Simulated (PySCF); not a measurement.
## Two runs on C₃H₇BrSi

System: C₃H₇BrSi, SMILES Br[SiH]1CCC1.
Method of run 1: TDDFT PBE/def2-SVPD, vertical, gas phase, core orbitals frozen in the response (PySCF 2.14.0).

The geometry comes from this level: PBE0-D3(BJ)/def2-SVP. Text and figures count atoms from 1; the logs count them from 0 in places.

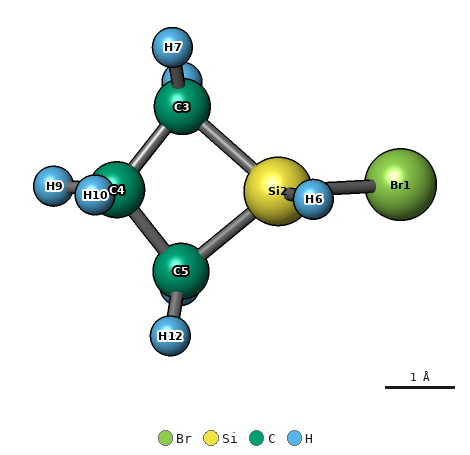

**Figure 1.** The structure (ball-and-stick view, seen on its broad side; atoms are numbered from 1 in the order of the input). Bond lengths as drawn: Br–Si 2.23 Å, C–C 1.55 to 1.56 Å, C–H 1.10 Å, C–Si 1.88 Å and H–Si 1.49 Å.

## The input, run 1
```
{"job": {"kind": "uv", "xc": "PBE", "basis": "def2-SVPD", "ip": true}, "charge": 0, "multiplicity": 1}
Br     2.680736     0.538999    -1.007490
Si     0.774625     0.206842     0.104656
C     -0.780491     1.092782    -0.480716
C     -1.502363    -0.266235    -0.259297
C     -0.312060    -1.263958    -0.348329
H      1.090019     0.342257     1.556623
H     -1.184086     1.967863     0.046379
H     -0.701150     1.331062    -1.553444
H     -2.316688    -0.468470    -0.973822
H     -1.947239    -0.298432     0.748396
H     -0.132006    -1.582937    -1.386869
H     -0.361377    -2.155731     0.291472
```

The first line tells a small driver script what to run in PySCF; the rest is the geometry in Å.

Command:
```bash
OMP_NUM_THREADS=1 python <driver script> task.json out
```

Hardware: 1 CPU thread, shared host.

## Output (run 1)
```
coarse grid: 46592 points
cycle   1  E = -2980.9518884791  dE = -7.652e-01  |g| = 5.523e-01  |ddm| = 4.835e+00
cycle   2  E = -2980.7554740128  dE =  1.964e-01  |g| = 9.763e-01  |ddm| = 1.840e+00
cycle   3  E = -2981.0302584256  dE = -2.748e-01  |g| = 1.061e-01  |ddm| = 1.316e+00
cycle   4  E = -2981.0336929331  dE = -3.435e-03  |g| = 4.339e-02  |ddm| = 2.778e-01
cycle   5  E = -2981.0341709258  dE = -4.780e-04  |g| = 1.004e-02  |ddm| = 7.678e-02
cycle   6  E = -2981.0341926553  dE = -2.173e-05  |g| = 3.222e-03  |ddm| = 2.269e-02
cycle   7  E = -2981.0341958733  dE = -3.218e-06  |g| = 3.821e-04  |ddm| = 6.571e-03
final grid: 96232 points
cycle   8  E = -2981.0341717659  dE = -4.570e-08  |g| = 5.778e-04  |ddm| = 1.013e-02
cycle   9  E = -2981.0341715742  dE =  1.917e-07  |g| = 9.680e-04  |ddm| = 2.782e-03
cycle  10  E = -2981.0341718737  dE = -2.995e-07  |g| = 5.005e-05  |ddm| = 1.727e-03
cycle  11  E = -2981.0341718741  dE = -4.588e-10  |g| = 8.375e-06  |ddm| = 7.792e-05
converged SCF energy = -2981.0341718741

Static polarisability (au): isotropic 85.779, principal 74.050 76.297 106.989

Singlet excitations
state   eV       nm        f      main configurations
  1   6.0153    206.1   0.03071   H->L 0.97
  2   6.1312    202.2   0.00628   H-1->L 0.97
  3   6.4295    192.8   0.00319   H->L+1 0.96
  4   6.6458    186.6   0.00147   H->L+2 0.75, H-1->L+1 0.23
  5   6.7561    183.5   0.02967   H-1->L+1 0.48, H->L+2 0.21, H-2->L 0.16
  6   6.8254    181.7   0.04681   H-1->L+2 0.98
  7   7.0125    176.8   0.04676   H-2->L 0.49, H->L+3 0.45
  8   7.0311    176.3   0.07174   H->L+3 0.40, H-2->L 0.23, H-1->L+1 0.17
  9   7.0762    175.2   0.00972   H-1->L+3 0.92
 10   7.1844    172.6   0.01253   H->L+4 0.84

Triplet excitations (Tamm-Dancoff, eV): 5.6658 5.8192 6.2198 6.2779
Vertical ionisation energy (delta-SCF) = 9.3671 eV
```

The input of run 2 differs as follows (lines with − go, lines with + come):
```diff
-"xc": "PBE"
+"xc": "BHandHLYP"
```

Predict how the results change.

The total energies belong to different methods, so their difference says nothing on which is more stable or more accurate. The HOMO goes from −6.66 to −9.01 eV. The LUMO goes from −0.81 to 0.84 eV. The lowest excitation goes from 6.02 to 7.07 eV. The strongest computed line goes from 7.03 to 7.95 eV (the strongest in each run, whichever transition that is). The functional changes from PBE to BHandHLYP. Exact exchange removes part of the self-interaction error of semilocal functionals, which pushes filled and empty levels apart. The SCF takes 10 iterations against 11.

## Output (run 2)
```
coarse grid: 46592 points
cycle   1  E = -2981.6165670270  dE = -5.675e-01  |g| = 3.151e-01  |ddm| = 4.417e+00
cycle   2  E = -2981.6326681896  dE = -1.610e-02  |g| = 2.271e-01  |ddm| = 9.809e-01
cycle   3  E = -2981.6472439488  dE = -1.458e-02  |g| = 4.039e-02  |ddm| = 4.196e-01
cycle   4  E = -2981.6476666520  dE = -4.227e-04  |g| = 1.015e-02  |ddm| = 7.685e-02
cycle   5  E = -2981.6476943142  dE = -2.766e-05  |g| = 4.321e-03  |ddm| = 2.149e-02
cycle   6  E = -2981.6476987240  dE = -4.410e-06  |g| = 3.406e-04  |ddm| = 6.323e-03
final grid: 96232 points
cycle   7  E = -2981.6476775694  dE = -7.268e-08  |g| = 2.191e-04  |ddm| = 4.169e-03
cycle   8  E = -2981.6476775739  dE = -4.541e-09  |g| = 1.918e-04  |ddm| = 7.317e-04
cycle   9  E = -2981.6476775822  dE = -8.203e-09  |g| = 1.788e-05  |ddm| = 2.828e-04
cycle  10  E = -2981.6476775824  dE = -2.096e-10  |g| = 8.744e-06  |ddm| = 5.440e-05
converged SCF energy = -2981.6476775824

Static polarisability (au): isotropic 80.232, principal 70.027 71.937 98.732

Singlet excitations
state   eV       nm        f      main configurations
  1   7.0690    175.4   0.04291   H->L 0.85
  2   7.1572    173.2   0.01939   H-1->L 0.87
  3   7.5222    164.8   0.01010   H->L+2 0.87
  4   7.8614    157.7   0.01150   H->L+1 0.70, H-2->L 0.17
  5   7.9546    155.9   0.08508   H-1->L+2 0.77
  6   8.0486    154.0   0.06508   H-1->L+1 0.85
  7   8.0729    153.6   0.06212   H->L+3 0.46, H-2->L 0.29
  8   8.2644    150.0   0.00537   H-1->L+3 0.47, H-3->L 0.37
  9   8.3800    148.0   0.06178   H->L+4 0.64, H->L+3 0.11, H-2->L+1 0.09
 10   8.4629    146.5   0.00007   H-1->L+4 0.66

Triplet excitations (Tamm-Dancoff, eV): 6.5953 6.7009 7.1923 7.2053
Vertical ionisation energy (delta-SCF) = 10.0417 eV
```

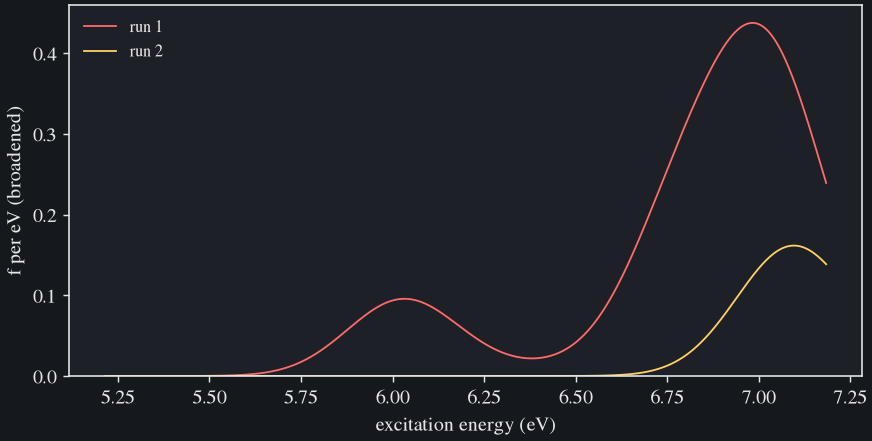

**Figure 2.** Absorption of the two runs from their computed states, each broadened by a Gaussian of 0.35 eV full width; the range ends where the shorter list of states ends.

## The two runs side by side

| quantity | run 1 | run 2 |
| --- | --- | --- |
| outcome | converged | converged |
| total energy (hartree) | −2981.034172 | −2981.647678 |
| HOMO (eV) | −6.66 | −9.01 |
| LUMO (eV) | −0.81 | 0.84 |
| dipole moment (D) | 2.00 | 2.01 |
| lowest excitation (eV) | 6.02 | 7.07 |
| SCF iterations | 11 | 10 |
| strongest computed line (eV) | 7.03 | 7.95 |
| basis functions | 181 | 181 |
| wall time (shared host) | 4 min | 3.6 min |

For both runs: Spin–orbit coupling is left out, which matters for the heavy atoms.

Hardware for the timed runs behind this: one thread of Arm Neoverse N1. The machines were shared with other jobs.
